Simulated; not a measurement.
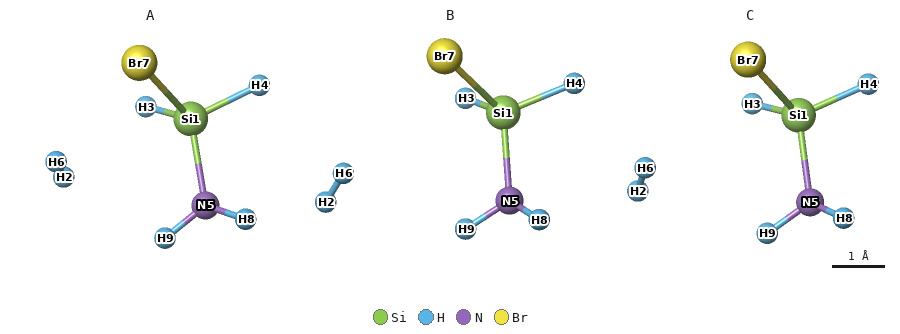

3 geometries from one relaxation of SiNH6Br, in shuffled order. The picture is a ball-and-stick view, seen face on.

The run was meant to prepare an end point of a later path (reaction) calculation, from a guessed geometry; whether the relaxed structure still is that end point isn't judged here.

Level of theory: RKS PBE-D4/def2-SVP. Settings: no spin polarisation; force threshold 0.03 eV/Å; at most 50 steps.

> Order the frames from highest to lowest energy.

A, C, B. They are steps 0, 3, 16, at +0.193 eV, +0.016 eV relative to the last. After 15 accepted moves (16 points after the start) the energy has fallen by 0.193 eV. The largest force component goes from 2.2 to 0.024 eV/Å. The line search rejected the trial step at point 7 of the run, counted from 0. The forces were under the threshold at step 9 (counted from 0), but the run went on from there. H2 moves most after the best rigid fit: 0.95 Å. By element the largest moves are H 0.95 Å, Si 0.27 Å, Br 0.23 Å, N 0.14 Å. Some distances before and after: H2–H6 0.706 → 0.770 Å, Si1–Br7 2.300 → 2.276 Å. Among the angles between lasting bonds that change: H3–Si1–N5 110.9° → 108.3°.

Limits of the set-up: the start holds two separate molecules, 2.4 Å apart at their closest, whose relative position is a soft coordinate.

Cost: the PBE-D4/def2-SVP relaxation behind this (9 atoms in its input) took 24 s of wall time on 2 threads of AMD EPYC 7B13 (Zen 3), with a peak memory of 0.15 GiB. Command: `dft run input.yaml --threads 2 --pin off --max-ram 3072MiB --backend cpu --events-out ev --progress --plain --runs-dir out`. The host was shared, and the program was a development build.
